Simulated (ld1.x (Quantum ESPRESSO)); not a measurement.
## Pseudopotential generation, with input and output: Cm

System: curium (Cm, Z = 96), core [Xe] 4f14, reference valence 5d10 5f7 6s2 6p6 6d1 7s2 7p0, valence charge 28.
Method: PAW potential, PBE, scalar-relativistic, made with ld1.x (Quantum ESPRESSO) 7.5.

**Input**
```
 &input
   title='Cm', zed=96., rel=1, dft='PBE', iswitch=3,
   config='[Rn] 5f7 6d1 7s2 7p0',
   nld=4, rlderiv=2.85, eminld=-11.0, emaxld=5.0, deld=0.04
 /
 &inputp
   pseudotype=3, lpaw=.true., tm=.true., lloc=-1, rcloc=2.16,
   nlcc=.true., new_core_ps=.true., rcore=0.55,
   which_augfun='BESSEL', rmatch_augfun=1.00,
   file_pseudopw='Cm.UPF', file_wfcaegen='ae.wfc', file_wfcncgen='nc.wfc', file_beta='beta', file_chi='chi', file_wfcusgen='us.wfc'
 /
8
6S  1  0   2.00   0.00  2.00  2.15  0.0
7S  2  0   2.00   0.00  2.00  2.15  0.0
6P  2  1   6.00   0.00  2.20  2.60  0.0
7P  3  1   0.00   0.00  2.20  2.60  0.0
5D  3  2  10.00   0.00  1.05  1.15  0.0
6D  4  2   1.00   0.00  1.05  1.15  0.0
5F  4  3   7.00   0.00  1.45  1.70  0.0
5F  4  3   0.00   0.25  1.45  1.70  0.0
 &test
   configts(1)='5d10 5f7 6s2 6p6 6d1 7s2 7p0'
 /
```

**Input of the test run**
```
 &input
   title='Cm', zed=96., rel=1, dft='PBE', iswitch=2,
   config='[Rn] 5f7 6d1 7s2 7p0'
 /
 &test
   file_pseudo='Cm.UPF', nconf=8,
   configts(1)='5d10 5f7 6s2 6p6 6d1 7s2 7p0',
   configts(2)='5d10 5f7 6s2 6p6 6d1 7s1 7p0',
   configts(3)='5d10 5f7 6s2 6p6 6d1 7s0 7p0',
   configts(4)='5d10 5f7 6s2 6p6 6d0 7s0 7p0',
   configts(5)='5d10 5f6 6s2 6p6 6d0 7s0 7p0',
   configts(6)='5d10 5f8 6s2 6p6 6d1 7s0 7p0',
   configts(7)='5d10 5f6 6s2 6p6 6d2 7s1 7p0',
   configts(8)='5d10 5f7 6s2 6p5 6d1 7s2 7p0'
 /
```

Run as:
```bash
ld1.x < Cm.in > Cm.out
```

**Log**
```
     Program LD1 v.7.5
     --------------------------- All-electron run ----------------------------

     Cm
     scalar relativistic calculation

     atomic number is 96.00
     dft =PBE   lsd =0 sic =0 latt =0  beta=0.20 tr2=1.0E-14
     Exchange-correlation= PBE
                           (   1   4   3   4   0   0   0)
     mesh =1295 r(mesh) = 100.54967 a.u. xmin = -7.00 dx = 0.01250
     1 Ry =  13.60569312 eV, c = 137.03599908

     n l     nl                  e(Ry)          e(Ha)          e(eV)
     1 0     1S 1( 2.00)     -9480.2851     -4740.1425   -128985.8495
     2 0     2S 1( 2.00)     -1802.1916      -901.0958    -24520.0662
     2 1     2P 1( 6.00)     -1471.7735      -735.8868    -20024.4991
     3 0     3S 1( 2.00)      -461.4382      -230.7191     -6278.1860
     3 1     3P 1( 6.00)      -370.7350      -185.3675     -5044.1065
     4 0     4S 1( 2.00)      -120.7101       -60.3550     -1642.3446
     4 1     4P 1( 6.00)       -91.1636       -45.5818     -1240.3438
     3 2     3D 1(10.00)      -297.6655      -148.8328     -4049.9460
     5 0     5S 1( 2.00)       -27.5122       -13.7561      -374.3226
     5 1     5P 1( 6.00)       -18.1903        -9.0951      -247.4914
     4 2     4D 1(10.00)       -63.3729       -31.6865      -862.2323
     6 0     6S 1( 2.00)        -4.1198        -2.0599       -56.0523
     5 2     5D 1(10.00)        -8.8965        -4.4482      -121.0430
     4 3     4F 1(14.00)       -34.5674       -17.2837      -470.3137
     6 1     6P 1( 6.00)        -1.9073        -0.9536       -25.9496
     5 3     5F 1( 7.00)        -0.4998        -0.2499        -6.7995
     6 2     6D 1( 1.00)        -0.1475        -0.0737        -2.0065
     7 0     7S 1( 2.00)        -0.3327        -0.1663        -4.5265
     7 1     7P 1( 0.00)        -0.0818        -0.0409        -1.1125

     final scf error:  9.0E-16 reached in  35 iterations

     Etot =  -62451.317568 Ry,  -31225.658784 Ha, -849693.461951 eV

     Ekin =   75031.873187 Ry,   37515.936594 Ha, 1020860.641032 eV
     Encl = -159527.234798 Ry,  -79763.617399 Ha,-2170478.601415 eV
     Eh   =   23064.046772 Ry,   11532.023386 Ha,  313802.342560 eV
     Exc  =   -1020.002730 Ry,    -510.001365 Ha,  -13877.844128 eV

     normalization and overlap integrals

     s(1S/1S) =  1.000000  <r> =   0.0128  <r2> =    0.0002  r(max) =   0.0075
     s(2S/2S) =  1.000000  <r> =   0.0536  <r2> =    0.0034  r(max) =   0.0450
     s(2P/2P) =  1.000000  <r> =   0.0506  <r2> =    0.0031  r(max) =   0.0392
     s(3S/3S) =  1.000000  <r> =   0.1385  <r2> =    0.0220  r(max) =   0.1285
     s(3P/3P) =  1.000000  <r> =   0.1439  <r2> =    0.0240  r(max) =   0.1318
     s(4S/4S) =  1.000000  <r> =   0.2986  <r2> =    0.1006  r(max) =   0.2860
     s(4P/4P) =  1.000000  <r> =   0.3237  <r2> =    0.1189  r(max) =   0.3082
     s(3D/3D) =  1.000000  <r> =   0.1312  <r2> =    0.0201  r(max) =   0.1079
     s(5S/5S) =  1.000000  <r> =   0.6128  <r2> =    0.4196  r(max) =   0.5831
     s(5P/5P) =  1.000000  <r> =   0.6923  <r2> =    0.5377  r(max) =   0.6526
     s(4D/4D) =  1.000000  <r> =   0.3351  <r2> =    0.1291  r(max) =   0.3082
     s(6S/6S) =  1.000000  <r> =   1.3433  <r2> =    2.0162  r(max) =   1.2345
     s(5D/5D) =  1.000000  <r> =   0.8043  <r2> =    0.7343  r(max) =   0.7303
     s(4F/4F) =  1.000000  <r> =   0.3275  <r2> =    0.1250  r(max) =   0.2653
     s(6P/6P) =  1.000000  <r> =   1.6819  <r2> =    3.1899  r(max) =   1.4891
     s(5F/5F) =  1.000000  <r> =   1.2305  <r2> =    1.8751  r(max) =   0.9145
     s(6D/6D) =  1.000000  <r> =   3.2064  <r2> =   12.6184  r(max) =   2.2494
     s(7S/7S) =  1.000000  <r> =   3.8264  <r2> =   16.6147  r(max) =   3.2322
     s(7P/7P) =  1.000000  <r> =   5.9891  <r2> =   41.5126  r(max) =   4.8218

     ------------------------ End of All-electron run ------------------------

     --------------------- Generating PAW atomic setup --------------------

      Generating local potential from pseudized AE potential:
      Matching radius rcloc =   2.1600

      Local pseudo, rcloc= 2.140 Estimated cut-off energy=     5.53 Ry

      Computing core charge for nlcc:

       r > 0.55 : true rho core
      Core charge pseudized with two Bessel functions
      Integrated core pseudo-charge :  31.11
      Wfc-us  6S rcutus= 2.140  Estimated cut-off energy=    12.19 Ry
      Wfc-us  7S rcutus= 2.140  Estimated cut-off energy=    24.33 Ry
      Wfc-us  6P rcutus= 2.613  Estimated cut-off energy=    12.56 Ry
      Wfc-us  7P rcutus= 2.613  Estimated cut-off energy=    23.01 Ry
      Wfc-us  5D rcutus= 1.145  Estimated cut-off energy=    92.43 Ry
      Wfc-us  6D rcutus= 1.145  Estimated cut-off energy=   156.08 Ry
      Wfc-us  5F rcutus= 1.709  Estimated cut-off energy=    54.67 Ry
      Wfc-us  5F rcutus= 1.709  Estimated cut-off energy=    63.85 Ry

     Required augmentation: BESSEL   radius:    1.000000
     Suggested rho cutoff for augmentation: 151.34 Ry

     Estimated PAW energy =-1593.198489 Ryd

     The PAW screened D coefficients
     8.07138     3.79082     0.00000     0.00000     0.00000     0.00000
     0.00000     0.00000
     3.79082     1.64559     0.00000     0.00000     0.00000     0.00000
     0.00000     0.00000
     0.00000     0.00000     0.89462     0.84180     0.00000     0.00000
     0.00000     0.00000
     0.00000     0.00000     0.84180     0.36167     0.00000     0.00000
     0.00000     0.00000
     0.00000     0.00000     0.00000     0.00000   -14.78276    -3.45402
     0.00000     0.00000
     0.00000     0.00000     0.00000     0.00000    -3.45402    -1.73708
     0.00000     0.00000
     0.00000     0.00000     0.00000     0.00000     0.00000     0.00000
    -2.53807    -1.38636
     0.00000     0.00000     0.00000     0.00000     0.00000     0.00000
    -1.38636    -0.75680

     The PAW descreened D coefficients (US)
    -4.65361    -2.36779     0.00000     0.00000     0.00000     0.00000
     0.00000     0.00000
    -2.36779    -1.30707     0.00000     0.00000     0.00000     0.00000
     0.00000     0.00000
     0.00000     0.00000     1.63544    -2.29813     0.00000     0.00000
     0.00000     0.00000
     0.00000     0.00000    -2.29813    -1.64035     0.00000     0.00000
     0.00000     0.00000
     0.00000     0.00000     0.00000     0.00000   -13.23207    -4.10007
     0.00000     0.00000
     0.00000     0.00000     0.00000     0.00000    -4.10007    -2.21179
     0.00000     0.00000
     0.00000     0.00000     0.00000     0.00000     0.00000     0.00000
     3.99665     2.51554
     0.00000     0.00000     0.00000     0.00000     0.00000     0.00000
     2.51554     1.57619

     ------------------- End of pseudopotential generation -------------------

     --------------------------- All-electron run ----------------------------

     Cm
     scalar relativistic calculation

     atomic number is 96.00
     dft = SLA  PW   PBX  PBC   lsd =0 sic =0 latt =0  beta=0.20 tr2=1.0E-14
     Exchange-correlation=  SLA  PW   PBX  PBC
                           (   1   4   3   4   0   0   0)
     mesh =1295 r(mesh) = 100.54967 a.u. xmin = -7.00 dx = 0.01250
     1 Ry =  13.60569312 eV, c = 137.03599908

     n l     nl                  e(Ry)          e(Ha)          e(eV)
     1 0     1S 1( 2.00)     -9480.2851     -4740.1425   -128985.8495
     2 0     2S 1( 2.00)     -1802.1916      -901.0958    -24520.0662
     2 1     2P 1( 6.00)     -1471.7735      -735.8868    -20024.4991
     3 0     3S 1( 2.00)      -461.4382      -230.7191     -6278.1860
     3 1     3P 1( 6.00)      -370.7350      -185.3675     -5044.1065
     4 0     4S 1( 2.00)      -120.7101       -60.3550     -1642.3446
     4 1     4P 1( 6.00)       -91.1636       -45.5818     -1240.3438
     3 2     3D 1(10.00)      -297.6655      -148.8328     -4049.9460
     5 0     5S 1( 2.00)       -27.5122       -13.7561      -374.3226
     5 1     5P 1( 6.00)       -18.1903        -9.0951      -247.4914
     4 2     4D 1(10.00)       -63.3729       -31.6865      -862.2323
     6 0     6S 1( 2.00)        -4.1198        -2.0599       -56.0523
     5 2     5D 1(10.00)        -8.8965        -4.4482      -121.0430
     4 3     4F 1(14.00)       -34.5674       -17.2837      -470.3137
     6 1     6P 1( 6.00)        -1.9073        -0.9536       -25.9496
     5 3     5F 1( 7.00)        -0.4998        -0.2499        -6.7995
     6 2     6D 1( 1.00)        -0.1475        -0.0737        -2.0065
     7 0     7S 1( 2.00)        -0.3327        -0.1663        -4.5265
     7 1     7P 1( 0.00)        -0.0818        -0.0409        -1.1125

     final scf error:  9.0E-16 reached in  35 iterations

     Etot =  -62451.317568 Ry,  -31225.658784 Ha, -849693.461951 eV

     Ekin =   75031.873187 Ry,   37515.936594 Ha, 1020860.641032 eV
     Encl = -159527.234798 Ry,  -79763.617399 Ha,-2170478.601415 eV
     Eh   =   23064.046772 Ry,   11532.023386 Ha,  313802.342560 eV
     Exc  =   -1020.002730 Ry,    -510.001365 Ha,  -13877.844128 eV

     normalization and overlap integrals

     s(1S/1S) =  1.000000  <r> =   0.0128  <r2> =    0.0002  r(max) =   0.0075
     s(2S/2S) =  1.000000  <r> =   0.0536  <r2> =    0.0034  r(max) =   0.0450
     s(2P/2P) =  1.000000  <r> =   0.0506  <r2> =    0.0031  r(max) =   0.0392
     s(3S/3S) =  1.000000  <r> =   0.1385  <r2> =    0.0220  r(max) =   0.1285
     s(3P/3P) =  1.000000  <r> =   0.1439  <r2> =    0.0240  r(max) =   0.1318
     s(4S/4S) =  1.000000  <r> =   0.2986  <r2> =    0.1006  r(max) =   0.2860
     s(4P/4P) =  1.000000  <r> =   0.3237  <r2> =    0.1189  r(max) =   0.3082
     s(3D/3D) =  1.000000  <r> =   0.1312  <r2> =    0.0201  r(max) =   0.1079
     s(5S/5S) =  1.000000  <r> =   0.6128  <r2> =    0.4196  r(max) =   0.5831
     s(5P/5P) =  1.000000  <r> =   0.6923  <r2> =    0.5377  r(max) =   0.6526
     s(4D/4D) =  1.000000  <r> =   0.3351  <r2> =    0.1291  r(max) =   0.3082
     s(6S/6S) =  1.000000  <r> =   1.3433  <r2> =    2.0162  r(max) =   1.2345
     s(5D/5D) =  1.000000  <r> =   0.8043  <r2> =    0.7343  r(max) =   0.7303
     s(4F/4F) =  1.000000  <r> =   0.3275  <r2> =    0.1250  r(max) =   0.2653
     s(6P/6P) =  1.000000  <r> =   1.6819  <r2> =    3.1899  r(max) =   1.4891
     s(5F/5F) =  1.000000  <r> =   1.2305  <r2> =    1.8751  r(max) =   0.9145
     s(6D/6D) =  1.000000  <r> =   3.2064  <r2> =   12.6184  r(max) =   2.2494
     s(7S/7S) =  1.000000  <r> =   3.8264  <r2> =   16.6147  r(max) =   3.2322
     s(7P/7P) =  1.000000  <r> =   5.9891  <r2> =   41.5126  r(max) =   4.8218

     ------------------------ End of All-electron run ------------------------

     Computing logarithmic derivative in   2.83466
     Computing logarithmic derivative in   2.83466
     Computing the partial wave expansion
     R is outside the sphere for l=    0 j= 0.00
     R is outside the sphere for l=    0 j= 0.00
     R is outside the sphere for l=    1 j= 0.00
     R is outside the sphere for l=    1 j= 0.00
     R is outside the sphere for l=    2 j= 0.00
     R is outside the sphere for l=    2 j= 0.00
     R is outside the sphere for l=    3 j= 0.00
     R is outside the sphere for l=    3 j= 0.00

     ---------------------- Testing the pseudopotential ----------------------

     Cm
     scalar relativistic calculation

     atomic number is 96.00   valence charge is 28.00
     dft = SLA  PW   PBX  PBC   lsd =0 sic =0 latt =0  beta=0.20 tr2=1.0E-14
     mesh =1295 r(mesh) = 100.54967 xmin = -7.00 dx = 0.01250

     n l     nl             e AE (Ry)        e PS (Ry)    De AE-PS (Ry)
     3 2     5D   1(10.00)       -8.89650       -8.89723        0.00074
     4 3     5F   1( 7.00)       -0.49976       -0.50034        0.00058
     1 0     6S   1( 2.00)       -4.11977       -4.11965       -0.00012
     2 1     6P   1( 6.00)       -1.90726       -1.90739        0.00013
     4 2     6D   1( 1.00)       -0.14747       -0.14750        0.00002
     2 0     7S   1( 2.00)       -0.33269       -0.33263       -0.00005
     3 1     7P   1( 0.00)       -0.08176       -0.08171       -0.00005

     eps = 8.2E-15  iter = 14

     Etot =  -62451.317568 Ry,  -31225.658784 Ha, -849693.461951 eV
     Etotps = -1593.198465 Ry,    -796.599232 Ha,  -21676.569395 eV

     Ekin =    1052.594304 Ry,     526.297152 Ha,   14321.275089 eV
     Encl =   -2164.918473 Ry,   -1082.459236 Ha,  -29455.216378 eV
     Ehrt =     539.124239 Ry,     269.562120 Ha,    7335.158953 eV
     Ecxc =   -1019.998535 Ry,    -509.999268 Ha,  -13877.787059 eV
     (Ecc =    -151.585579 Ry,     -75.792789 Ha,   -2062.426864 eV)

     ---------------------- End of pseudopotential test ----------------------
```

**Output of the test run (extracts)**
```
     ---------------------- Testing the pseudopotential ----------------------

     Cm
     scalar relativistic calculation

     atomic number is 96.00   valence charge is 28.00
     dft =SLA  PW   PBX  PBC   lsd =0 sic =0 latt =0  beta=0.20 tr2=1.0E-14
     mesh =1295 r(mesh) = 100.54967 xmin = -7.00 dx = 0.01250

     n l     nl             e AE (Ry)        e PS (Ry)    De AE-PS (Ry)
     3 2     5D   1(10.00)       -8.89650       -8.89723        0.00074
     4 3     5F   1( 7.00)       -0.49976       -0.50034        0.00058
     1 0     6S   1( 2.00)       -4.11977       -4.11965       -0.00012
     2 1     6P   1( 6.00)       -1.90726       -1.90739        0.00013
     4 2     6D   1( 1.00)       -0.14747       -0.14750        0.00002
     2 0     7S   1( 2.00)       -0.33269       -0.33263       -0.00005
     3 1     7P   1( 0.00)       -0.08176       -0.08171       -0.00005

     eps = 8.2E-15  iter = 14

     Etot =  -62451.317560 Ry,  -31225.658780 Ha, -849693.461850 eV
     Etotps = -1593.198465 Ry,    -796.599232 Ha,  -21676.569395 eV

     Ekin =    1052.594304 Ry,     526.297152 Ha,   14321.275089 eV
     Encl =   -2164.918473 Ry,   -1082.459236 Ha,  -29455.216378 eV
     Ehrt =     539.124239 Ry,     269.562120 Ha,    7335.158953 eV
     Ecxc =   -1019.998535 Ry,    -509.999268 Ha,  -13877.787059 eV
     (Ecc =    -151.585579 Ry,     -75.792789 Ha,   -2062.426864 eV)

     ---------------------- End of pseudopotential test ----------------------
```

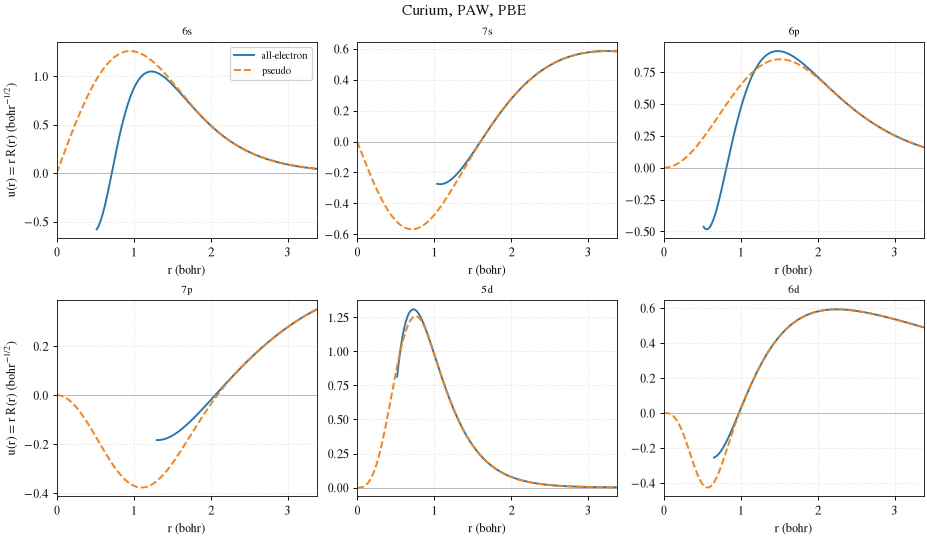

Pseudo-waves (dashed) against the all-electron radial functions (solid). The innermost oscillations of some all-electron curves aren't drawn. Reference configuration 5d10 5f7 6s2 6p6 6d1 7s2 7p0.

- Matching radii: 6s at 2.15 bohr; 7s at 2.15 bohr; 6p at 2.60 bohr; 7p at 2.60 bohr; 5d at 1.15 bohr; 6d at 1.15 bohr. The curves merge smoothly, so the plot gives these only roughly.
- Nodes of the pseudo-waves: 6s has no node; 7s has a node at about 1.6 bohr; 6p has no node; 7p has a node at about 2.1 bohr; 5d has no node; 6d has a node at about 1.0 bohr. A node in 7s, 7p and 6d is allowed, since a lower shell of the same l is also in the valence. The potential isn't sound: its overlap operator has a negative eigenvalue, -0.047. The s and p channels couldn't be tested for ghost states or cutoffs, since the overlap operator isn't positive definite there.

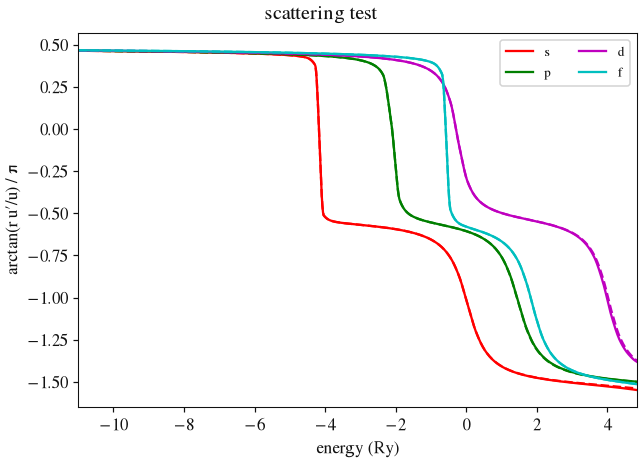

Unwrapped phase arctan(r u′/u) in units of π against energy, all-electron (solid) and pseudo (dashed); the pseudo phase is matched to the all-electron one at the reference energy. Here u = r R(r). A near-vertical step is a level narrower than the spacing of the points behind the curves.

- Range over which the phases agree within 0.05 rad: s: over the whole range drawn; p: over the whole range drawn; d: up to about 3.7 Ry; f: over the whole range drawn.
- First channel to depart above its reference energy: the d channel: its phase error passes 0.05 rad 3.8 Ry above its reference energy, while s stays within 0.05 rad to the top of the range.

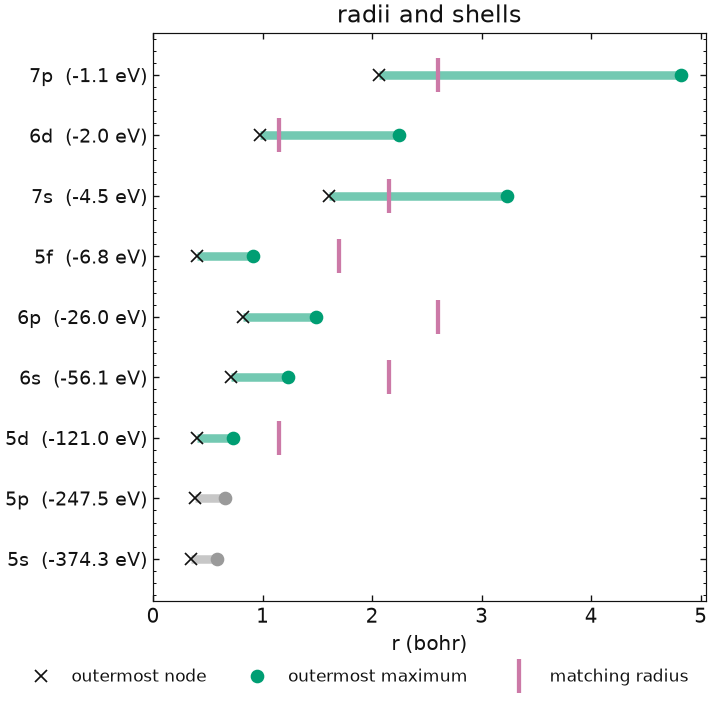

Outer shells of the all-electron reference atom: each bar runs from the outermost node (or the nucleus) to the outermost maximum of u(r); the tick is the radius chosen for the pseudo-wave. Shells without a tick have no pseudo-wave of their own. Levels, nodes and maxima are from ld1.x, scalar-relativistic.

- Radii against the shells: 5d: 1.15 bohr, outside the maximum; 6s: 2.15 bohr, outside the maximum; 6p: 2.60 bohr, outside the maximum; 5f: 1.70 bohr, outside the maximum; 7s: 2.15 bohr, between node and maximum; 6d: 1.15 bohr, between node and maximum; 7p: 2.60 bohr, between node and maximum.

**Summary**

- outcome: generated, but the overlap operator is not positive, so unusable
- configuration tests: test run stopped at test 1 of 7 (negative rho)
- lowest eigenvalue of the overlap operator S in a Bessel basis (separate test): -0.047 (p channel); it is negative, so in a basis up to 400 Ry S is not positive definite
- range over which the phases arctan(r u′/u) at the test radius agree within 0.05 rad (a looser test near the poles than one of phase shifts): s: over the whole range computed; p: over the whole range computed; d: up to about 3.7 Ry; f: over the whole range computed
- hardware: 1 CPU thread, shared host
- wall time: 4 s

**Notes**

The s and p channels couldn't be tested for ghost states or cutoffs, since the overlap operator isn't positive definite there.
